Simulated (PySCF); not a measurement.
**C$_{5}$H$_{5}$OS (SMILES C#C[CH]SCC=O) (doublet): density, localisation and related maps**

```xyz
12

C     3.3079    0.6821   -0.5737
C     2.2507    0.2248   -0.1921
C     1.0527   -0.2882    0.2127
S    -0.0912   -0.8898   -0.9273
C    -1.6437   -0.8161    0.0620
C    -1.9662    0.6423    0.1538
O    -1.7207    1.3290    1.1074
H     4.2269    1.0842   -0.8773
H     0.8118   -0.3889    1.2569
H    -1.4609   -1.2667    1.0367
H    -2.3825   -1.3757   -0.5064
H    -2.3836    1.0624   -0.7788
```

Geometry: GFN2-xTB.

Theory: PySCF, UKS B3LYP, pcH-1 on C H O S, non-relativistic, mean-field spin-orbit, GIAO.

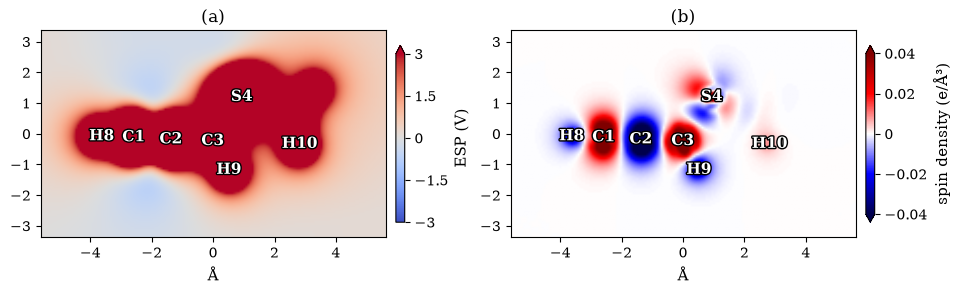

Figure 1. (a) molecular electrostatic potential; (b) spin density on the plane of atoms C2, C3 and H9.

What does the map show?

Atoms in the plane: C, S and H.
The unpaired spin (1 electron) lies mostly on C3 (about 0.4), C1 (about 0.3) and S4 (about 0.2), in electrons by Hirshfeld's partition.
In this plane, outside the dense part of the molecule, the potential is most negative (−0.7 V) near C1.

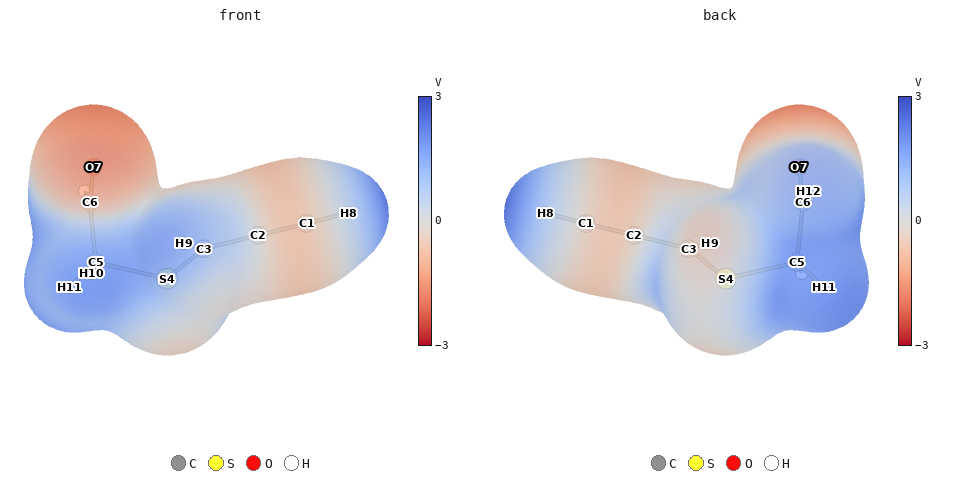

Figure 2. The electrostatic potential painted on the density surface at 0.004 e/bohr³, seen from the front and from behind; red is negative and blue positive.

Describe the electrostatic potential map.

The most negative region (about −1.7 V, or −39 kcal/mol for a unit charge) lies over O7, the most positive (about +2.2 V, or +51 kcal/mol for a unit charge) over H8. O7 is a likely acceptor of a hydrogen bond.

Cost: the PySCF run behind this (12 atoms in its input) took 59 s of wall time on one thread of Arm Neoverse V2, with a peak memory of 0.89 GiB. The host was shared, so the time is rough.
